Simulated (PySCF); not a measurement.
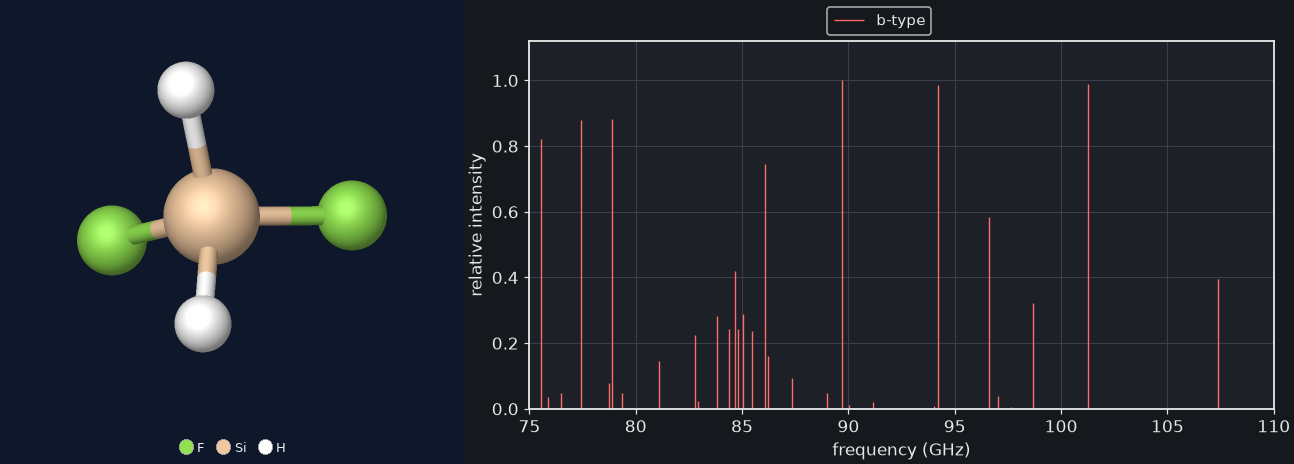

SiH₂F₂, SMILES F[SiH2]F. Simulated rotational absorption lines between 75 and 110 GHz at 6 K: rigid rotor with the equilibrium constants and dipole of one optimised conformer (PBE0-D3(BJ)/def2-SVP, PySCF 2.14.0), commonest isotopes; no centrifugal distortion, hyperfine structure, internal rotation or nuclear-spin weights; lines within 1 MHz of each other are summed. Lines of different type are drawn apart.

### What are the rotational constants, and what kind of rotor is it?

Rotational constants A, B, C = 23.77, 7.498, 6.133 GHz; Ray's κ = −0.85, an asymmetric top on the prolate side.

### Assign the strongest lines, as J(Ka,Kc).

| GHz | upper | lower | type | relative intensity |
| --- | --- | --- | --- | --- |
| 89.70 | 3(2,2) | 2(1,1) | b | 1.00 |
| 101.28 | 4(2,3) | 3(1,2) | b | 0.99 |
| 94.21 | 3(2,1) | 2(1,2) | b | 0.99 |
| 78.88 | 2(2,0) | 1(1,1) | b | 0.88 |
| 77.44 | 2(2,1) | 1(1,0) | b | 0.88 |
| 75.55 | 5(1,5) | 4(0,4) | b | 0.82 |

Caveats: coarse grid, loose stop and no frequency check, small forces are noise and the end may be a saddle.

The PBE0-D3(BJ)/def2-SVP geometry optimisation behind this (5 atoms in its input) took 3.6 s of wall time on one thread of Arm Neoverse V2, with a peak memory of 0.27 GiB. The host was shared with other jobs.
